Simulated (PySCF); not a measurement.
**EPR calculation, with input and output: GaAs₃H₆ (charge −1)**

- system: GaAs₃H₆, charge −1, multiplicity 2
- method: UKS BHandHLYP, def2-TZVP-core on As Ga, pcH-1 on H, non-relativistic, mean-field spin-orbit, GIAO (PySCF 2.14.0)

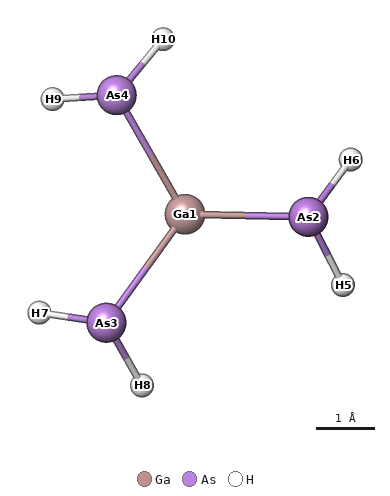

Figure 1. The input geometry (ball-and-stick view, seen on its broad side; atoms are numbered from 1 in the order of the input). Sticks mark near contacts. Bond lengths as drawn: As–Ga 2.54 Å and As–H 1.53 Å.

## Results in brief

| quantity | value |
| --- | --- |
| outcome | converged |
| total energy | −8636.133791 hartree |
| ⟨S²⟩ | 0.756 |
| isotropic g | 1.9994 |
| hardware | 1 CPU thread, shared host |
| wall time | 14 min |
| peak memory | 2.2 GiB |

## Input file
```
{"job": {"kind": "epr", "xc": "BHandHLYP"}, "charge": -1, "multiplicity": 2}
Ga     0.277730     0.203812     0.237178
As    -0.638198     1.672848    -1.616608
As    -1.799557    -0.650882     1.414029
As     1.135824    -1.846259    -0.983426
H     -0.935508     2.866001    -0.703272
H      0.722865     2.256755    -2.007459
H     -1.023308    -1.423707     2.484157
H     -1.946611     0.563365     2.335836
H      1.790845    -2.464150     0.255564
H      2.457348    -1.203409    -1.414539
```

The first line tells a small driver script what to run in PySCF; the rest is the geometry in Å.

Launched with:
```bash
OMP_NUM_THREADS=1 python <driver script> task.json out
```

## What the program printed
```
UKS, coarse grid
  cycle   1  E = -8636.02733655  |g| = 2.08e+00
  cycle   2  E = -8636.07299265  |g| = 7.76e-01
  cycle   3  E = -8636.11518065  |g| = 3.83e-01
  cycle   4  E = -8636.13289431  |g| = 6.57e-02
  cycle   5  E = -8636.13362070  |g| = 9.55e-03
  cycle   6  E = -8636.13368109  |g| = 2.73e-03
  cycle   7  E = -8636.13369152  |g| = 1.22e-03
  cycle   8  E = -8636.13369290  |g| = 5.54e-04
UKS, final grid
  cycle   1  E = -8636.13379053  |g| = 3.54e-04
  cycle   2  E = -8636.13379062  |g| = 3.21e-04
  cycle   3  E = -8636.13379068  |g| = 7.65e-05
  cycle   4  E = -8636.13379069  |g| = 4.87e-05
  cycle   5  E = -8636.13379070  |g| = 1.41e-05
E = -8636.13379070 Eh   <S^2> = 0.7558 (exact 0.7500)
g shifts (ppm)      1          2          3
  rmc          -141       -141       -141
  gc             11          1          1
  oz_so       -9030       -252       1053
  total       -9160       -392        913
hyperfine (MHz)  atom isotope    a_iso     a_fc   dipolar eigenvalues
    0  69Ga    1932.37    1941.47   -102.48   -101.82    204.29
    1  75As     -23.06     -17.97    -41.85    -38.10     79.95
    2  75As     -23.34     -18.40    -40.82    -37.09     77.91
    3  75As     -23.60     -18.67    -40.74    -37.04     77.78
    4    1H       6.17       6.13     -2.66     -0.24      2.90
    5    1H       7.52       7.48     -2.67     -0.26      2.94
    6    1H       4.71       4.67     -2.60     -0.23      2.84
    7    1H       9.57       9.54     -2.64     -0.31      2.95
    8    1H       6.80       6.76     -2.62     -0.27      2.89
    9    1H       7.56       7.52     -2.62     -0.28      2.90
```

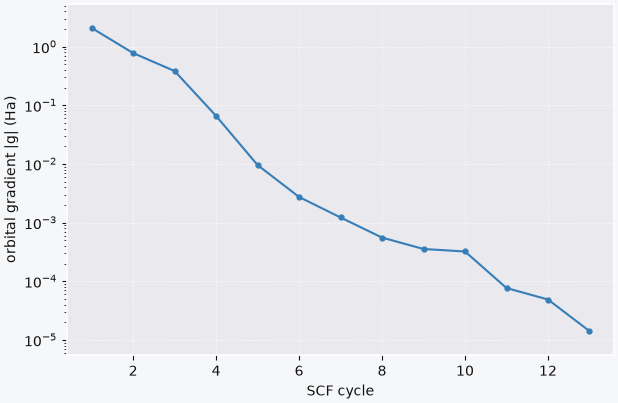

Figure 2. Convergence of the self-consistent field: orbital gradient |g| against the SCF cycle. All cycles printed in the log are drawn one after another.

Hardware: one thread of Intel Xeon Platinum 8488C. The machine was shared with other jobs.
